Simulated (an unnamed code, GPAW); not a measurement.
# How NaTaO2 (model structure) absorbs and reflects light, part 2 of 3

Aim: the dielectric function of NaTaO2 (model structure), and the optical constants that follow from it. The structure is a model built here, which may or may not match a known phase. It was built so: All Li replaced by Na and V replaced by Ta in the R-3m structure of LiVO2. The cell is first relaxed with the unnamed code.

GPAW 26.7.0; DFT, revPBE, plane-wave PAW (GPAW data sets), scalar-relativistic, RPA, optical limit.

So far: The starting structure; Relaxation.

### 3. Ground state

The self-consistent density comes first; it also tells whether there is a gap, which decides the occupations and the need for a Drude term.

This step: DFT, revPBE, plane-wave PAW (GPAW data sets), scalar-relativistic, ground state (GPAW 26.7.0).

Contents of gs.py:

```python
from ase import Atoms
from ase.dft.bandgap import bandgap
from gpaw import GPAW, PW, FermiDirac

atoms = Atoms(['Ta', 'Na', 'O', 'O'],
              cell=[[1.47606788, 0.85220818, 6.05669110],
                    [-1.47606788, 0.85220818, 6.05669110],
                    [0.00000000, -1.70441637, 6.05669110]],
              scaled_positions=[[0.50000000, 0.50000000, 0.50000000],
                                [1.00000000, 1.00000000, 1.00000000],
                                [0.75689209, 0.75689209, 0.75689209],
                                [0.24310791, 0.24310791, 0.24310791]],
              pbc=[True, True, True])
atoms.calc = GPAW(mode=PW(450), xc='revPBE', kpts={'size': (9, 9, 9), 'gamma': True},
                  occupations=FermiDirac(0.05), maxiter=150, txt='gs.txt')
print('energy (eV)', atoms.get_potential_energy())
print('Fermi level (eV)', atoms.calc.get_fermi_level())
print('valence electrons', atoms.calc.get_number_of_electrons())
print('gap (eV)', bandgap(atoms.calc, output=None)[0])
print('direct gap (eV)', bandgap(atoms.calc, direct=True, output=None)[0])
atoms.calc.write('gs.gpw')
```

Launch:

```bash
OMP_NUM_THREADS=1 python gs.py
```

Numbers of over 12 decimals in the logs are rounded to 6 here.

Output:

```text
__  _  _
 | _ |_)|_||  |
 |__||  | ||/\| - 26.7.0

Versions:
  Python: 3.12.14
  ASE:    3.29.0
  Numpy:  2.5.5
  Scipy:  1.18.1
  Libxc:  7.0.0

Input parameters:
  mode=PW(ecut=450.000000),
  kpts=MonkhorstPack(size=(9, 9, 9), gamma=True),
  maxiter=150,
  occupations=Occupations(name='fermi-dirac', width=0.05, fixmagmom=False),
  xc=XC(name='revPBE')

Diagonalizing LCAO Hamiltonian
Converting LCAO to pw mode

       Na

       O

       Ta

       O

Atoms  # Å, Bohr magnetons
|   | symbol |        x |         y |         z |    initial magnetic moments |
| 0 |     Ta | 0.000000 | -0.000000 |  9.085037 | ( 0.0000,  0.0000,  0.0000) |
| 1 |     Na | 0.000000 | -0.000000 | 18.170073 | ( 0.0000,  0.0000,  0.0000) |
| 2 |      O | 0.000000 | -0.000000 | 13.752785 | ( 0.0000,  0.0000,  0.0000) |
| 3 |      O | 0.000000 | -0.000000 |  4.417289 | ( 0.0000,  0.0000,  0.0000) |

Unit cell  # Å
| periodic |         x |         y |        z |  lengths |    angles |
|      yes |  1.476068 |  0.852208 | 6.056691 | 6.291943 | 27.135681 |
|      yes | -1.476068 |  0.852208 | 6.056691 | 6.291943 | 27.135681 |
|      yes |  0.000000 | -1.704416 | 6.056691 | 6.291943 | 27.135681 |

Number of symmetries: 4
Symmetry operations  # r_c * U_cc + t_c -> r_c
|   | kind |            matrix            |
| 0 |  E   |  1, 0, 0,  0, 1, 0,  0, 0, 1 |
| 1 |  σ   |  0, 1, 0,  1, 0, 0,  0, 0, 1 |
| 2 |  C2  |  0,-1, 0, -1, 0, 0,  0, 0,-1 |
| 3 |  i   | -1, 0, 0,  0,-1, 0,  0, 0,-1 |

BZ-sampling:
  Number of BZ points: 729
  Number of IBZ points: 205

  Monkhorst-Pack size: [9, 9, 9]
  Monkhorst-Pack shift: [0, 0, 0]

K-points  # in reciprocal-cell coordinates
|     |                                coordinates |     weight |
|   0 | (  0.00000000,   0.00000000,   0.00000000) | 0.00137174 |
|   1 | (  0.00000000,   0.00000000,   0.11111111) | 0.00274348 |
|   2 | (  0.00000000,   0.00000000,   0.22222222) | 0.00274348 |
|   3 | (  0.00000000,   0.00000000,   0.33333333) | 0.00274348 |
|   4 | (  0.00000000,   0.00000000,   0.44444444) | 0.00274348 |
|   5 | (  0.11111111,  -0.11111111,   0.00000000) | 0.00274348 |
|   6 | (  0.11111111,  -0.11111111,   0.11111111) | 0.00548697 |
|   7 | (  0.11111111,  -0.11111111,   0.22222222) | 0.00548697 |
|   8 | (  0.11111111,  -0.11111111,   0.33333333) | 0.00548697 |
|   9 | (  0.11111111,  -0.11111111,   0.44444444) | 0.00548697 |
| ... |                                            |            |
| 204 | (  0.44444444,   0.44444444,   0.44444444) | 0.00274348 |

Plane wave coefficients: 1000
Cutoff: 450.000000 eV

Spin-components: 1 (collinear spins)
Bands:           24
Projectors:      21
Spin-degeneracy: 2
Datatype:        complex128

Parallelization:
  kpt:    1
  domain: 1
  band:   1

Density:
  Valence electrons: 32.0
  Components: 1
  Grid points: [32 32 32]
  Charge: 0.0  # |e|

Potential:
  Grid points: [32 32 32]

species:
  Ta:
    name:    Tantalum
    id:
    Z:       73.0
    valence: 13
    core:    60
    charge:  0.0  # [|e|]
    compensation charges:
      type: gauss
      rc: 0.42  # [Å]
      lmax: 2
    cutoffs:
      filter: 2.36  # [Å]
      core: 3.45  # [Å]
    projectors
    | kind |    occ | energy [eV] | rcut [Å] |
    |   5s |  2.000 |     -72.760 |    1.365 |
    |   6s |  2.000 |      -5.377 |    1.365 |
    |   5p |  6.000 |     -39.398 |    1.349 |
    |   6p |  0.000 |      -1.371 |    1.349 |
    |   5d |  3.000 |      -3.553 |    1.307 |
    |    d |        |      23.658 |    1.307 |

    Using partial waves for Ta as LCAO basis

  Na:
    name:    Sodium
    id:
    Z:       11.0
    valence: 7
    core:    4
    charge:  0.0  # [|e|]
    compensation charges:
      type: gauss
      rc: 0.37  # [Å]
      lmax: 2
    cutoffs:
      filter: 2.17  # [Å]
      core: 2.59  # [Å]
    projectors
    | kind |    occ | energy [eV] | rcut [Å] |
    |   3s |  1.000 |      -2.712 |    1.201 |
    |   2p |  6.000 |     -28.657 |    1.217 |
    |   3p |  0.000 |      -0.765 |    1.217 |
    |    s |        |      24.499 |    1.201 |
    |    d |        |       0.000 |    1.238 |

    Using partial waves for Na as LCAO basis

  O:
    name:    Oxygen
    id:
    Z:       8.0
    valence: 6
    core:    2
    charge:  0.0  # [|e|]
    compensation charges:
      type: gauss
      rc: 0.21  # [Å]
      lmax: 2
    cutoffs:
      filter: 1.17  # [Å]
      core: 0.83  # [Å]
    projectors
    | kind |    occ | energy [eV] | rcut [Å] |
    |   2s |  2.000 |     -23.998 |    0.688 |
    |   2p |  4.000 |      -8.969 |    0.598 |
    |    s |        |       3.214 |    0.688 |
    |    p |        |      18.243 |    0.598 |
    |    d |        |       0.000 |    0.619 |

    Using partial waves for O as LCAO basis

Reference energy: -432687.339086  # eV

eigensolver:
  PPCG
  Converge bands: occupied
  niter=2

density mixing:
  MSR1-Mixer
  Pratt-step length: 0.05
  Maximum mixing coefficient: 0.75
  Old densities: 10
  SVD Regularization: 0.005
  Good broyden scale: 1.0
  Trust region scale: 1.0
  Backstep threshold: 4.0
  History deletion threshold: 6.0
  Fourier metric: weight=20.0, sigma=0.015

occupation numbers:
  Fermi-Dirac:
    width: 0.0500  # eV

poisson solver:
  ecut: 3600.000000  # eV

xc functional:
  name: revPBE with 2 nearest neighbor stencil

convergence criteria:
- Maximum [total energy] change in last 3 cyles: 0.0005 eV / valence electron
- Maximum integral of absolute [dens]ity change: 0.0001 electrons / valence electron
- Maximum integral of absolute [eigenst]ate change: 4e-08 eV^2 / valence electron
maximum number of iterations: 150

SCF iterations
|iter     |      energy | eigst |  dens |
|iter:   1||  -28.756697 | -0.07 |       |
|iter:   2||  -27.988632 | -1.99 | -1.00 |
|iter:   3||  -26.380639 | -0.94 | -1.06 |
|iter:   4||  -26.359893 | -2.35 | -1.58 |
|iter:   5||  -26.367962 | -2.77 | -1.78 |
|iter:   6||  -26.369241c| -3.77 | -2.33 |
|iter:   7||  -26.369504c| -4.97 | -2.98 |
|iter:   8||  -26.369533c| -6.49 | -3.60 |
|iter:   9||  -26.369537c| -7.00 | -4.07c|
|iter:  10||  -26.369537c| -8.38c| -4.93c|

Converged in 10 steps
Energy contributions relative to reference atoms: (reference = -432687.339086)

Energy contributions:
  Kinetic:          16.384556
  Coulomb:         -16.132180
  Zero:             -0.246760
  External:          0.000000
  Xc:              -26.371244
  Entropy:          -0.007820
  Spinorbit:         0.000000
  ----------------------------
  Free energy:     -26.373447
  Extrapolated:    -26.369537

dipole moment: (0.000000, -3.157052, -5.609363)  # |e|*Ang

Fermi level: 8.884
Eigenvalues  # (at kpt = [0.000, 0.000, 0.000])
| band index |      eig [eV] | occ [0-2] |
|          0 |       -60.030 |     2.000 |
|        ... |               |           |
|          8 |       -10.547 |     2.000 |
|          9 |         0.615 |     2.000 |
|         10 |         3.671 |     2.000 |
|         11 |         3.672 |     2.000 |
|         12 |         4.290 |     2.000 |
|         13 |         5.418 |     2.000 |
|         14 |         5.418 |     2.000 |
|         15 |         7.960 |     2.000 |
|         16 |         9.531 |     0.000 |
|         17 |         9.531 |     0.000 |
|         18 |        10.587 |     0.000 |
|         19 |        12.928 |     0.000 |
|         20 |        12.928 |     0.000 |
|         21 |        14.824 |     0.000 |
|         22 |        15.215 |     0.000 |
|         23 |        21.247 |     0.000 |

No gap
No difference between direct/indirect transitions

--- standard output ---
energy (eV) -26.369537
Fermi level (eV) 8.883588
valence electrons 32.0
gap (eV) 0.0
direct gap (eV) 0.0
```

Read-outs, printed or worked out from the files:

```
energy       : -26.37 eV
Fermi energy : 8.884 eV
electrons    : 32
```

There are states at the Fermi level within the smearing, so the occupations stay smeared and the carriers get a Drude term.

### 4. Bands for the response

At the fixed density, many empty bands are solved on the mesh of the response, since the spectrum sums over them.

This step: DFT, revPBE, plane-wave PAW (GPAW data sets), scalar-relativistic, bands at fixed density (GPAW 26.7.0).

Contents of nscf.py:

```python
from ase.dft.bandgap import bandgap
from gpaw import GPAW, FermiDirac

calc = GPAW('gs.gpw').fixed_density(kpts={'size': (12, 12, 12), 'gamma': True}, nbands=46, convergence={'bands': 40},
                                    occupations=FermiDirac(0.05), txt='nscf.txt')
print('gap (eV)', bandgap(calc, output=None)[0])
print('direct gap (eV)', bandgap(calc, direct=True, output=None)[0])
calc.write('full.gpw', mode='all')
```

Launch:

```bash
OMP_NUM_THREADS=1 python nscf.py
```

Output:

```text
Diagonalizing LCAO Hamiltonian
Converting LCAO to pw mode
convergence criteria:
- Maximum integral of absolute [eigenst]ate change: 4e-08 eV^2 / valence electron
maximum number of iterations: 150

SCF iterations
|iter     |      energy | eigst |  dens |
|iter:   1||             | +3.07 |       |
|iter:   2||             | +1.78 |       |
|iter:   3||             | +0.77 |       |
|iter:   4||             | -0.33 |       |
|iter:   5||             | -1.29 |       |
|iter:   6||             | -2.39 |       |
|iter:   7||             | -3.29 |       |
|iter:   8||             | -4.37 |       |
|iter:   9||             | -5.28 |       |
|iter:  10||             | -6.35 |       |
|iter:  11||             | -7.16 |       |
|iter:  12||             | -7.79c|       |
SCF steps: 12
  __  _  _
 | _ |_)|_||  |
 |__||  | ||/\| - 26.7.0

Versions:
  Python: 3.12.14
  ASE:    3.29.0
  Numpy:  2.5.5
  Scipy:  1.18.1
  Libxc:  7.0.0

Input parameters:
  mode=PW(ecut=450.000000),
  convergence={'bands': 40},
  gpts=array([32, 32, 32]),
  kpts=MonkhorstPack(size=(12, 12, 12), gamma=True),
  maxiter=150,
  nbands=46,
  occupations=Occupations(name='fermi-dirac', width=0.05, fixmagmom=False),
  parallel={},
  xc=XC(name='revPBE')

--- standard output ---
gap (eV) 0.0
direct gap (eV) 0.0
```

### 5. Dielectric function, RPA

Transitions between filled and empty bands, summed over the zone, give the optical response, so mesh, band count and broadening shape it.

The induced potential is part of this response.

This step: DFT, revPBE, plane-wave PAW (GPAW data sets), scalar-relativistic, RPA, optical limit (GPAW 26.7.0).

Contents of df.py:

```python
from gpaw.response.df import DielectricFunction

df = DielectricFunction('full.gpw', frequencies={'type': 'nonlinear', 'domega0': 0.03, 'omega2': 8},
                        ecut=30,
                        eta=0.1,
                        nbands=40,
                        rate=0.2,
                        txt='df.txt')
for direction in ['x', 'z']:
    df.get_dielectric_function(xc='RPA', direction=direction, filename=f'df_{direction}.csv')
```

Launch:

```bash
OMP_NUM_THREADS=1 python df.py
```

Output:

```text
Using integrator: PointIntegrator
NonLinearFrequencyDescriptor(from 0.000 to 100.485 eV, 541 points)
Nonperiodic BCs:  [False False False]
Using integrator: PointIntegrator
NonLinearFrequencyDescriptor(from 0.000 to 100.485 eV, 541 points)
Nonperiodic BCs:  [False False False]
Using integrator: PointIntegrator

Calculating chi0 body with:
    Ground state adapter containing:
    Number of spins: 1
    Number of kpoints: 1728
    Number of irreducible kpoints: 476
    Number of completely occupied states: 15
    Number of partially occupied states: 18

    Linear response parametrization:
    q_c: [0.0, 0.0, 0.0]
    Number of frequency points: 541
    Planewave cutoff: 30.0
    Number of bands: 40
    Number of planewaves: 17
    Broadening (eta): 0.1

Integrating chi0 body.

Symmetries of q_c:
    Direct symmetries (Uq -> q): 4
    Indirect symmetries (TUq -> q): 0
In total 4 allowed symmetries.

476 groups of equivalent kpoints. 72.453704% reduction.

Integral kind: spectral function

Calculating chi0 optical extensions with:
    Ground state adapter containing:
    Number of spins: 1
    Number of kpoints: 1728
    Number of irreducible kpoints: 476
    Number of completely occupied states: 15
    Number of partially occupied states: 18

    Linear response parametrization:
    Number of frequency points: 541
    Planewave cutoff: 30.0
    Number of bands: 40
    Number of planewaves: 17
    Broadening (eta): 0.1
Integrating chi0 head and wings.

Symmetries of q_c:
    Direct symmetries (Uq -> q): 4
    Indirect symmetries (TUq -> q): 0
In total 4 allowed symmetries.

476 groups of equivalent kpoints. 72.453704% reduction.

Integral kind: spectral function wings

Calculating drude chi0 with:
    Number of frequency points:541
    Plasma frequency decay rate: 0.2 eV

    Ground state adapter containing:
    Number of spins: 1
    Number of kpoints: 1728
    Number of irreducible kpoints: 476
    Number of completely occupied states: 15
    Number of partially occupied states: 18

Symmetries of q_c:
    Direct symmetries (Uq -> q): 4
    Indirect symmetries (TUq -> q): 0
In total 4 allowed symmetries.

476 groups of equivalent kpoints. 72.453704% reduction.

Integral kind: intraband
Plasma frequency:
[[6.46+0.j   0.  -0.j   0.  -0.j  ]
 [0.  -0.j   6.46-0.j   0.  +0.02j]
 [0.  -0.j   0.  +0.02j 0.73-0.j  ]]
```

Numbers from this step:

| Item | Value |
| --- | --- |
| centre of weight of the strongest loss peak in the window | 23.81 eV |

Some rows of df_x.csv (energy; Re and Im without local fields; Re and Im with them):

```text
0.000000, 1214.155180, 0.000000, 1214.113334, 0.000000
0.651243, -109.316066, 116.497279, -109.346998, 116.518443
1.347938, -31.720645, 14.863239, -31.754071, 14.869613
2.095014, -10.579522, 2.840783, -10.614530, 2.841858
2.898142, -3.058529, 1.390942, -3.095616, 1.390978
3.763875, 0.780081, 1.102366, 0.730757, 1.096403
4.699832, 1.558995, 1.705329, 1.527528, 1.707116
5.714917, 3.227340, 1.828312, 3.182952, 1.833680
6.819608, 4.030585, 3.139405, 3.958608, 3.133270
8.026317, 2.323074, 5.839772, 2.235831, 5.726539
9.349861, -0.358580, 4.931965, -0.317004, 4.816018
10.808071, -1.525079, 1.676600, -1.517513, 1.668598
12.422601, 0.090417, 0.953629, 0.075735, 0.928007
14.220012, 0.254136, 1.466110, 0.267520, 1.423612
16.233242, 0.688729, 1.933676, 0.832343, 1.793323
18.503643, 0.047700, 1.090768, 0.132589, 1.136315
21.083856, 0.593424, 0.784477, 0.661702, 0.808369
24.041937, 0.307297, 0.526430, 0.260100, 0.597074
27.467452, 0.556791, 0.325964, 0.494466, 0.388314
```

The Im ε has structure finer than the step of the table below, so its rows give means over 2 eV, whole bins alone (the curve runs from 0.619 to 29.9 eV). Peaks (eV: height): E ∥ x 4.1: 2.61, 6.4: 3.74, 8.3: 5.90, 8.6: 5.89, 9.2: 5.85, 9.7: 6.13, 16.3: 1.85; E ∥ z 3.0: 1.52, 7.8: 1.64, 10.2: 3.81, 12.3: 3.28, 13.5: 2.63, 17.9: 1.67, 22.7: 1.38.

Sum at mesh points, not converged in k. Im ε against photon energy; means over each step:

| photon energy (eV) | E ∥ x | E ∥ z |
| --- | --- | --- |
| 2 | 7.07 | 0.586 |
| 4 | 1.64 | 0.698 |
| 6 | 2.43 | 0.728 |
| 8 | 5.33 | 1.52 |
| 10 | 3.80 | 3.26 |
| 12 | 1.16 | 2.77 |
| 14 | 1.32 | 2.04 |
| 16 | 1.47 | 1.35 |
| 18 | 1.22 | 1.39 |
| 20 | 0.781 | 0.799 |
| 22 | 0.991 | 1.11 |
| 24 | 0.676 | 1.06 |
| 26 | 0.546 | 0.805 |
| 28 | 0.391 | 0.528 |

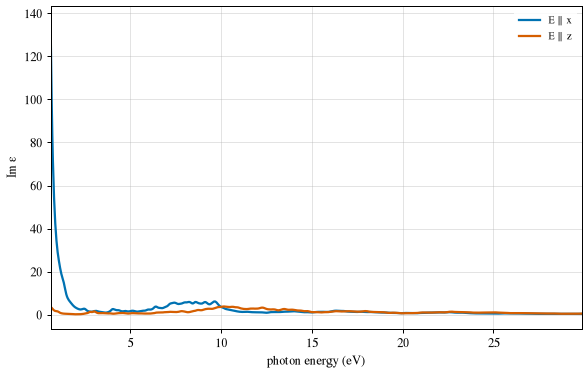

Im ε against photon energy.

Values under 1 per cm are given as 1; sum at mesh points, not converged in k. Table of absorption coefficient by photon energy:

| photon energy (eV) | E ∥ x (1/cm) | E ∥ z (1/cm) |
| --- | --- | --- |
| 2.5 | 6.5e5 | 33178 |
| 5.0 | 2.6e5 | 85035 |
| 7.5 | 1.0e6 | 2.4e5 |
| 10.0 | 1.9e6 | 9.2e5 |
| 12.5 | 7.4e5 | 1.3e6 |
| 15.0 | 8.5e5 | 1.0e6 |
| 17.5 | 1.2e6 | 1.2e6 |
| 20.0 | 9.2e5 | 7.3e5 |
| 22.5 | 1.3e6 | 1.2e6 |
| 25.0 | 9.0e5 | 1.5e6 |
| 27.5 | 7.2e5 | 9.8e5 |

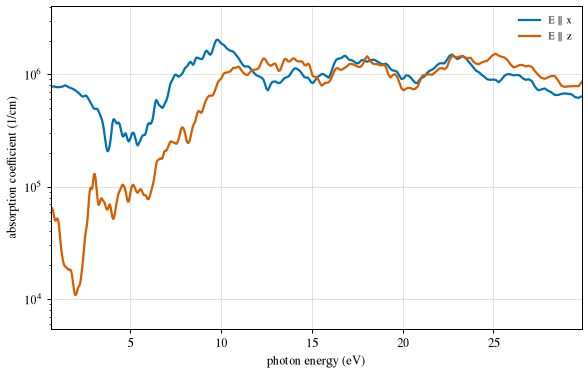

Absorption coefficient, plotted against photon energy.

(Part 2 of 3 ends here.)

[Machine, clock and banner lines and Python warnings are left out of the logs.]

[Logs are printed without paths, hosts, clocks, repeated set-up lines and the standing remarks that a program may print on its own settings, such as how far it seeks lower states.]

[Hosts, paths, dates, database ids (printed as entryN), source tags and the programs' standing remarks are cut or masked in the printed files.]
